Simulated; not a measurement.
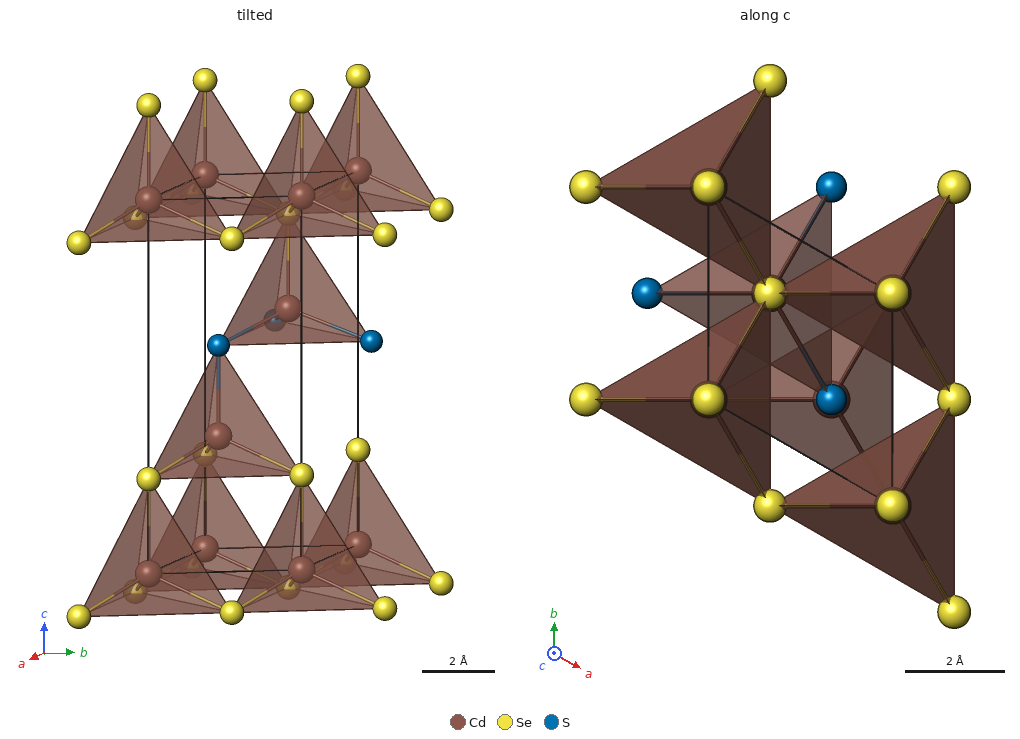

Shown here is a polyhedral view of the crystal, taken slightly off an axis and along the c axis. The conventional unit cell is drawn as a box. Some atoms of the next cells are drawn as well.

Cd$_{3}$Se$_{2}$S, space group P3m1 (No. 156), a = 4.316 Å, b = 4.316 Å, c = 10.586 Å, α = 90.00°, β = 90.00°, γ = 120.00°. Source of the structure: a structure type filled with these elements by a generator (whether the compound takes this form wasn't checked). Earlier steps of the study may have refined or changed the cell and positions. An electronic-structure calculation with the program was run on it.

This one geometry was computed with an electronic-structure code (DFT, plane waves, PAW) at three levels of theory: PBE, r2SCAN and LDA.

Which level gives the highest pressure at this volume, and what does that say about its equilibrium volume?

Highest: PBE (0.0 GPa), which points to the largest equilibrium volume. Lowest, with the smallest volume: LDA (-4.5 GPa). Levels within 0.5 GPa of each other can't be told apart.

How does the band gap change with the level of theory?

LDA: a gap of 0.29 eV, direct; PBE: a gap of 0.56 eV, direct; r2SCAN: a gap of 1.02 eV, direct.

Collect the results in a table.

| level | cutoff (eV) | k-mesh of the run's cell | gap (eV) | pressure (GPa) |
| --- | --- | --- | --- | --- |
| PBE | 420 | 12×12×4 | 0.56 | 0.0 |
| r2SCAN | 500 | 12×12×4 | 1.02 | -1.5 |
| LDA | 420 | 12×12×4 | 0.29 | -4.5 |

Gaps are taken on the k-mesh, the band path or extra points of each run.

Wall-clock times with 6 atoms in the input: LDA single point, 5 min; PBE single point, 6.9 min; r2SCAN single point, 7.2 min. They ran on one thread of Intel Xeon at 2.7 GHz. Launch command: `dft run input.yaml --threads 1 --pin off --max-ram 2560MiB --backend cpu --events-out ev --progress --plain --runs-dir out`. This isn't a like-for-like benchmark. The hosts were shared, and the program was a development build.
